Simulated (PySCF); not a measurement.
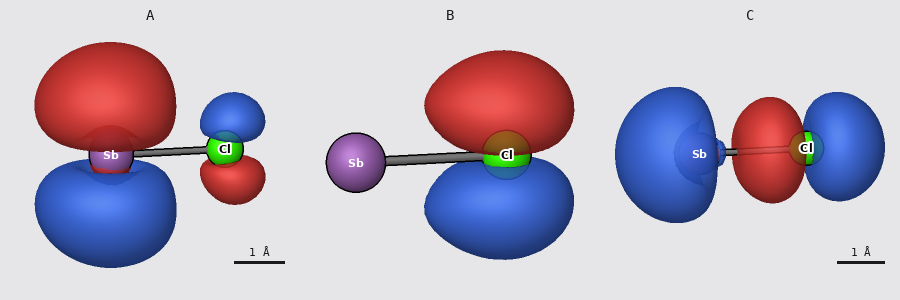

Figure. SbCl (triplet). Three frontier β-spin orbitals, each drawn at the value that holds 80 % of its norm (blue and red are the two phases), in no order; of a degenerate pair one member is drawn.

Level of theory: PBE0/x2c-SVPall, spin-free X2C-1e, Gaussian nucleus, at a bond length of 2.379 Å (PySCF).

**Name the orbitals and rank them from lowest to highest energy.**

Orbital C: σ, occupied in this spin, −9.46 eV; shared between the atoms (Sb 45 %, Cl 55 %).
Orbital B: π, occupied in this spin, −8.90 eV; mainly on Cl (90 %).
Orbital A: π, empty in this spin, −2.90 eV; mainly on Sb (95 %).
